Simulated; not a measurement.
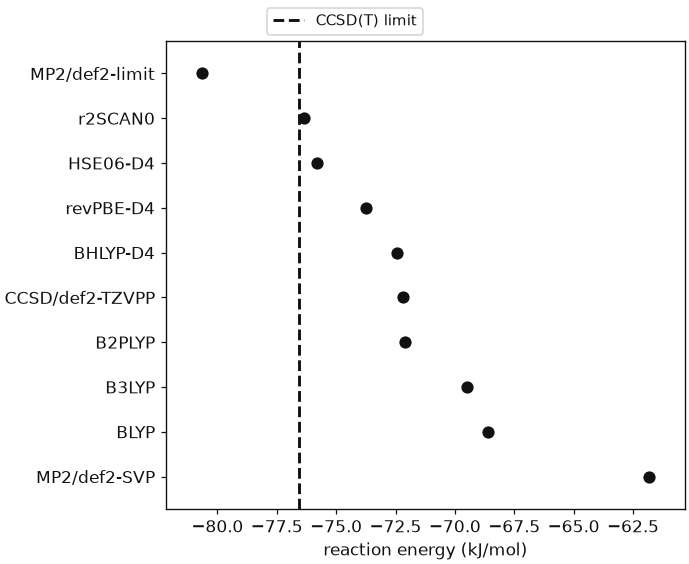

Electronic reaction energy of C₂H₈N₂ (NCCN) + SiH₃F (F[SiH3]) → C₂H₈FNSi (NCC[SiH2]F) + NH₃ (N) (SMILES in brackets) at several levels (functionals in def2-TZVPP unless a basis is named), isolated molecules at PBE0-D4 triple-zeta geometries, minima by their frequencies, no zero-point or thermal terms. The line is frozen-core CCSD(T) at the basis limit (MP2 extrapolated from triple and quadruple zeta, plus CCSD(T) less MP2 in a smaller set). B2PLYP holds a correlation term that converges slowly with the basis, so part of the distance to the limit is basis error. No dispersion term is added to r2SCAN0, B2PLYP, B3LYP and BLYP. The distance of CCSD/def2-TZVPP and MP2/def2-SVP to the limit includes basis error.

What do zero-point energy and temperature add?

Zero-point change −1.4 kJ/mol; at 298.15 K and 1 bar the CCSD(T) limit plus thermal terms gives an enthalpy of reaction of −74.5 and a free energy of −75.4 kJ/mol (harmonic PBE0-D4 modes, ideal gas).

What range do the values span, the line included?

From −80.7 kJ/mol (MP2/def2-limit) to −61.8 kJ/mol (MP2/def2-SVP).

Known limits of this run: one conformer of each flexible molecule.
